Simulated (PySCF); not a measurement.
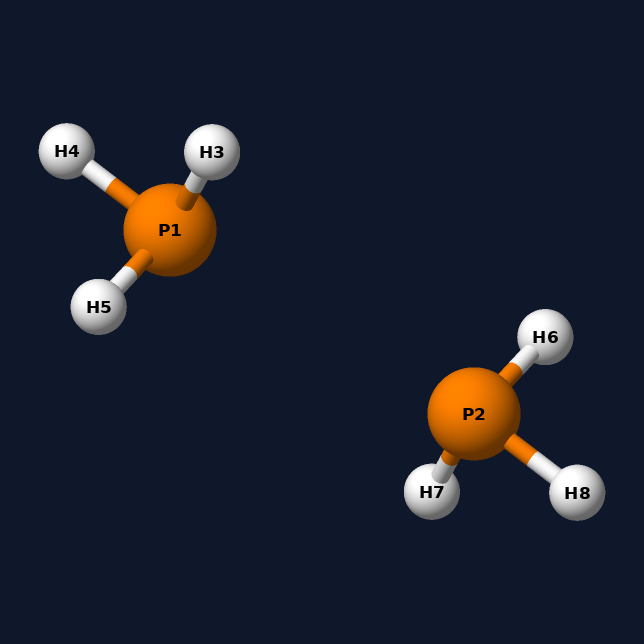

Every bond is drawn as one stick. The computed geometry is a stationary point of PBE0/def2-TZVP, a saddle point of order 4. Method: PBE0/def2-TZVP (PySCF 2.14.0). The run warned: a mode under 25 cm-1 is near the numerical noise.

List the Mayer bond orders of P1–H3 (one bond of each equivalent set).

```csv
bond,Mayer order,length (Å)
P1–H3,0.97,1.420
```

The PySCF run behind this (8 atoms in its input) needed 96 s (wall time) on 2 threads of Arm Neoverse V2. The host was shared with other jobs.
